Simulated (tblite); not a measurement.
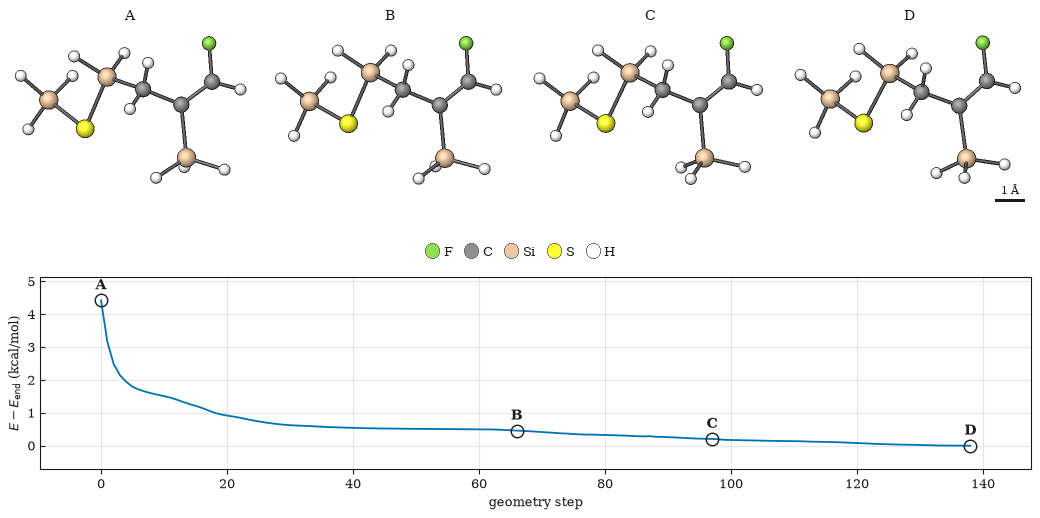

Frames of a relaxation of C₃H₁₁FSSi₃, marked on the history of the run. A ball-and-stick model, seen at a tilt.

Method: tblite, GFN2-xTB geometry optimisation, gas phase. 

### What happens along the run?

The energy falls by 4.42 kcal/mol in 138 geometry steps. An H atom moves most after the best rigid fit: 1.15 Å. Largest moves by element: H 1.15 Å, F 0.22 Å, S 0.21 Å, C 0.18 Å, Si 0.17 Å. Some distances before and after: C–C 1.351 → 1.323 Å, H–Si 1.477 → 1.451 Å, H–Si 1.488 → 1.466 Å, C–Si 1.882 → 1.902 Å. Among the angles between lasting bonds that change: Si–S–Si 95.0° → 103.1°, S–Si–H 108.5° → 103.1°, C–C–Si 116.5° → 111.2°. Among other motions, groups turn about C–Si by about 45°. From step 0 to 66: an H atom moves most (0.33 Å), energy −3.97 kcal/mol. From step 66 to 97: an H atom moves most (0.56 Å), energy −0.25 kcal/mol. From step 97 to 138: an H atom moves most (0.51 Å), energy −0.21 kcal/mol.

| step | E − E(0), kcal/mol |
| --- | --- |
| 0 | 0.00 |
| 1 | -1.26 |
| 2 | -1.94 |
| 3 | -2.28 |
| 4 | -2.48 |
| 5 | -2.63 |
| 6 | -2.72 |
| 7 | -2.78 |
| 8 | -2.83 |
| 9 | -2.87 |
| 10 | -2.91 |
| 17 | -3.35 |
| 23 | -3.61 |
| 30 | -3.80 |
| 37 | -3.86 |
| 44 | -3.90 |
| 50 | -3.91 |
| 57 | -3.92 |
| 64 | -3.94 |
| 71 | -4.03 |
| 77 | -4.09 |
| 84 | -4.13 |
| 91 | -4.17 |
| 98 | -4.23 |
| 104 | -4.27 |
| 111 | -4.29 |
| 118 | -4.33 |
| 125 | -4.38 |
| 131 | -4.41 |
| 138 | -4.42 |

Timing: the GFN2-xTB geometry optimisation behind this (19 atoms in its input) took 1.9 s of wall time on one thread of Intel Xeon at 2.6 GHz, with a peak memory of 0.18 GiB. The host was shared with other jobs, which can slow a run.
